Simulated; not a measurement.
## Mending a geometry relaxation on CH6FSn

System: CH6FSn, multiplicity 2.
Method of the first run: UKS BHLYP-D4/def2-SVP.

The run did not end well. The input holds or restrains some coordinates. Text and figures count atoms from 1; the logs count them from 0 in places.

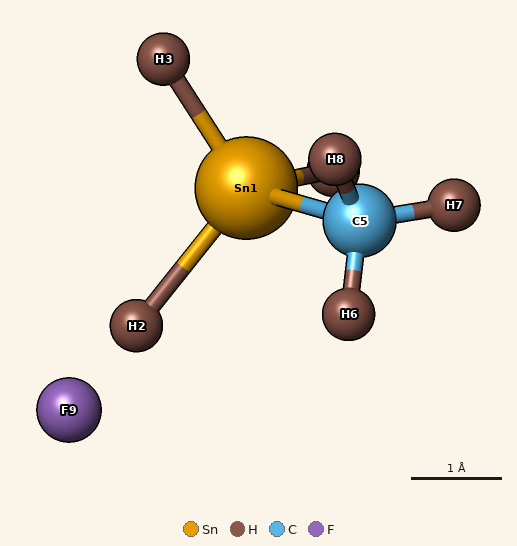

Figure 1. The input geometry (ball-and-stick view, seen at a tilt; atoms are numbered from 1 in the order of the input). Sticks mark near contacts. Bond lengths as drawn: C–H 1.11 Å, C–Sn 2.15 Å and H–Sn 1.74 to 1.99 Å.

Input, the first run:
```yaml
crystal:
  periodic: [false, false, false]
  atoms:
    - { symbol: Sn, position_ang: [0.0, 0.0, 0.0] }
    - { symbol: H, position_ang: [0.0, 0.0, 1.99] }
    - { symbol: H, position_ang: [1.6408, 0.0, -0.5794] }
    - { symbol: H, position_ang: [-0.8195, 1.4198, -0.5794] }
    - { symbol: C, position_ang: [-1.0126, -1.7544, -0.716] }
    - { symbol: H, position_ang: [-1.5123, -2.2661, 0.1329] }
    - { symbol: H, position_ang: [-1.7727, -1.4617, -1.4701] }
    - { symbol: H, position_ang: [-0.2768, -2.4431, -1.1811] }
    - { symbol: F, position_ang: [0.0, 0.0, 3.21] }
magnetization:
  spin_polarized: true
  initial_magnetization: 1
basis:
  gaussian: { orbitals: def2-SVP }
hamiltonian:
  xc: { name: BHLYP }
  dispersion: d4
relax:
  f_tol: 0.15
  max_steps: 25
  restrain:
    - { distance: [1, 8], at: 0.92, k: 30.0 }
    - { distance: [0, 1], at: 2.94, k: 30.0 }
```

Launched with:
```bash
dft run input.yaml --threads 2 --pin off --max-ram 3072MiB --backend cpu --events-out ev --progress --plain --runs-dir out
```

Hardware: 2 threads of Intel Xeon @ 2.50GHz (Skylake/Cascade Lake), 32 GiB of memory available, shared host.

Output, shortened to warnings, some set-up lines, iterations and results (the first run):
```
Error: geometry relaxation did not converge after 25 steps: max|allowed force component| = 6.69e-1 eV/Å without the restraints, 8.84e-1 eV/Å with the forces of `relax.restrain` added, the figure compared with `relax.f_tol` (threshold 1.5e-1). Raise `relax.max_steps` over both its present limit and 25, loosen `relax.f_tol`, or start from a geometry closer to equilibrium; or lower a very stiff …
[...]
mean field evaluation 1: about -9668.7919 eV, gradient 3.2e1 eV
mean field evaluation 2: about -9667.7246 eV, gradient 3.8e1 eV
mean field evaluation 4: about -9673.4631 eV, gradient 2.0e0 eV
mean field evaluation 8: about -9673.5211 eV, gradient 2.3e-1 eV
mean field evaluation 16: about -9673.5224 eV, gradient 1.6e-4 eV
[... 22 lines ...]
mean field evaluation 160: about -9674.6648 eV, gradient 3.4e0 eV
relax step  22: F+E_penalty+E_count = -9674.93121709 eV  Δ(F+E_penalty+E_count) = -4.942e-3 eV  max|allowed force component| = 3.734e-1 eV/Å  E_restraint = 0.00012190 eV  …
relax step  23: F+E_penalty+E_count = -9674.93559676 eV  Δ(F+E_penalty+E_count) = -4.380e-3 eV  max|allowed force component| = 4.137e-1 eV/Å  E_restraint = 0.00016573 eV  …
relax step  24: F+E_penalty+E_count = -9674.93750011 eV  Δ(F+E_penalty+E_count) = -1.903e-3 eV  max|allowed force component| = 7.318e-1 eV/Å  E_restraint = 0.00116921 eV  …
relax step  25: F+E_penalty+E_count = -9674.94384444 eV  Δ(F+E_penalty+E_count) = -6.344e-3 eV  max|allowed force component| = 6.686e-1 eV/Å  E_restraint = 0.00087357 eV  …
  distance H 1 - F 8 = 0.9273 Å
  distance Sn 0 - H 1 = 2.9423 Å
[...]
```

What went wrong, and how is the input to be mended?

Answer. The run did not converge: “geometry relaxation did not converge after 25 steps: max|allowed force component| = 6.69e-1 eV/Å without the restraints, 8.84e-1 eV/Å with the forces of `relax.restrain` added, the figure compared with `relax.f_tol` (threshold 1.5e-1). Raise `relax.max_steps` over both its present limit and 25, loosen `relax.f_tol`, or start from a geometry closer to equilibrium …” Its last values aren't those of a finished run.

A run of the same system that converges differs from this input as follows (lines with − go, lines with + come):
```diff
-    - { distance: [1, 8], at: 0.92, k: 30.0 }
-    - { distance: [0, 1], at: 2.94, k: 30.0 }
+    - { distance: [1, 8], at: 2.12, k: 30.0 }
+    - { distance: [0, 1], at: 1.74, k: 30.0 }
```

Output, shortened to warnings, some set-up lines, iterations and results (the second run):
```
[...]
mean field evaluation 1: about -9668.7919 eV, gradient 3.2e1 eV
mean field evaluation 2: about -9667.7246 eV, gradient 3.8e1 eV
mean field evaluation 4: about -9673.4631 eV, gradient 2.0e0 eV
mean field evaluation 8: about -9673.5211 eV, gradient 2.3e-1 eV
mean field evaluation 16: about -9673.5224 eV, gradient 1.6e-4 eV
relax step   1: F+E_penalty+E_count = -9673.68132054 eV  Δ(F+E_penalty+E_count) = +0.000e0 eV  max|allowed force component| = 3.816e0 eV/Å  E_restraint = 13.08750000 eV  …
relax step   2: F+E_penalty+E_count = -9673.00939087 eV  Δ(F+E_penalty+E_count) = +6.719e-1 eV  max|allowed force component| = 9.697e-1 eV/Å  E_restraint = 4.74269102 eV  …
mean field evaluation 32: about -9672.6655 eV, gradient 3.4e-2 eV
relax step   3: F+E_penalty+E_count = -9672.81691721 eV  Δ(F+E_penalty+E_count) = +1.925e-1 eV  max|allowed force component| = 1.115e0 eV/Å  E_restraint = 0.70800139 eV  …
relax step   4: F+E_penalty+E_count = -9672.78933869 eV  Δ(F+E_penalty+E_count) = +2.758e-2 eV  max|allowed force component| = 3.146e-1 eV/Å  E_restraint = 0.00570416 eV  …
relax step   5: F+E_penalty+E_count = -9672.77575150 eV  Δ(F+E_penalty+E_count) = +1.359e-2 eV  max|allowed force component| = 2.032e-1 eV/Å  E_restraint = 0.00173714 eV  …
mean field evaluation 64: about -9672.6443 eV, gradient 1.3e-5 eV
relax step   6: F+E_penalty+E_count = -9672.79159525 eV  Δ(F+E_penalty+E_count) = -2.257e-3 eV  max|allowed force component| = 2.179e-1 eV/Å  E_restraint = 0.00171654 eV  …
mean field evaluation 96: about -9672.6443 eV, gradient 2.1e-4 eV
mean field -9672.64433926 eV, -355.4631231140 hartree, gradient 3.6e-7 eV, S^2 0.752942; 5 other end points of the search recorded, 0 dependent functions left out
the calculation of the forces begins
reference -9672.64450999 eV, -355.4631293881 hartree; 22, 21 occupied and 62, 63 virtual orbitals, 1007 factors
Total energy: -9672.79176598 eV, -355.4685409458 hartree
Atom 0 at     0.003124     0.007859    -0.074414 Å, force     0.007742     0.010731     0.217904 eV/Å
Atom 1 at     0.040330     0.030095     1.657480 Å, force     0.001458    -0.002529    -0.010346 eV/Å
Atom 2 at     1.616325     0.040179    -0.632295 Å, force     0.002271    -0.004842    -0.005966 eV/Å
Atom 3 at    -0.801967     1.418557    -0.599500 Å, force    -0.010821     0.003409     0.002904 eV/Å
Atom 4 at    -1.019416    -1.765755    -0.742928 Å, force    -0.008944    -0.005746    -0.005064 eV/Å
Atom 5 at    -1.536317    -2.229086     0.099127 Å, force    -0.003880    -0.008767    -0.018765 eV/Å
Atom 6 at    -1.751270    -1.513133    -1.512395 Å, force     0.011673     0.009955     0.009831 eV/Å
Atom 7 at    -0.303768    -2.477888    -1.157192 Å, force    -0.000234    -0.003063     0.021595 eV/Å
Atom 8 at    -0.000141    -0.016329     3.769017 Å, force     0.000734     0.000852    -0.212093 eV/Å
Dipole moment:    -0.080067    -0.137619    -0.231384 e Å
```

The two runs side by side:

| quantity | the first run | the second run |
| --- | --- | --- |
| outcome | not converged | converged |
| total energy (hartree) | – | −355.468541 |
| ⟨S²⟩ | – | 0.753 |
| largest force (eV/Å) | – | 0.218 |
| basis functions | – | 84 |
| wall time (shared host) | 2.3 min | 70 s |
